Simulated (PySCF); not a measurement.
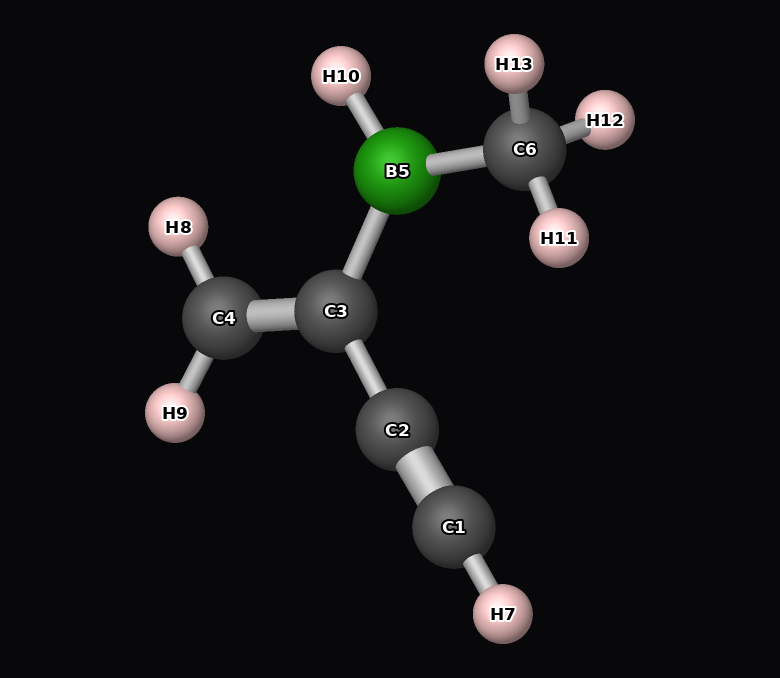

The thickness of each stick grows with its Mayer bond order. The computed structure is the end point of a PBE0-D3(BJ)/def2-SVP optimisation. No frequency run is at hand to confirm it as a minimum. Method: PBE0/def2-SVP (PySCF 2.14.0).

Question: Which bond has the highest Mayer bond order?

Answer: C1–C2, 2.47, at a length of 1.215 Å.

List the Mayer bond orders of C1–C2, C1–H7, C2–C3, C3–C4, C3–B5, C4–H8, C4–H9, B5–C6, B5–H10, C6–H11, C6–H12, C6–H13.

```json
{"bond": "C1–C2", "Mayer order": "2.47", "length (Å)": "1.215"}
{"bond": "C1–H7", "Mayer order": "1.07", "length (Å)": "1.074"}
{"bond": "C2–C3", "Mayer order": "0.97", "length (Å)": "1.430"}
{"bond": "C3–C4", "Mayer order": "1.82", "length (Å)": "1.354"}
{"bond": "C3–B5", "Mayer order": "1.04", "length (Å)": "1.566"}
{"bond": "C4–H8", "Mayer order": "0.95", "length (Å)": "1.093"}
{"bond": "C4–H9", "Mayer order": "0.95", "length (Å)": "1.095"}
{"bond": "B5–C6", "Mayer order": "1.14", "length (Å)": "1.556"}
{"bond": "B5–H10", "Mayer order": "0.96", "length (Å)": "1.215"}
{"bond": "C6–H11", "Mayer order": "0.95", "length (Å)": "1.099"}
{"bond": "C6–H12", "Mayer order": "0.93", "length (Å)": "1.108"}
{"bond": "C6–H13", "Mayer order": "0.95", "length (Å)": "1.102"}
```

Run time: the PBE0/def2-SVP NMR shielding run behind this (13 atoms in its input) took 8 s of wall time on one thread of Arm Neoverse V1, with a peak memory of 0.69 GiB. The host was shared with other jobs.
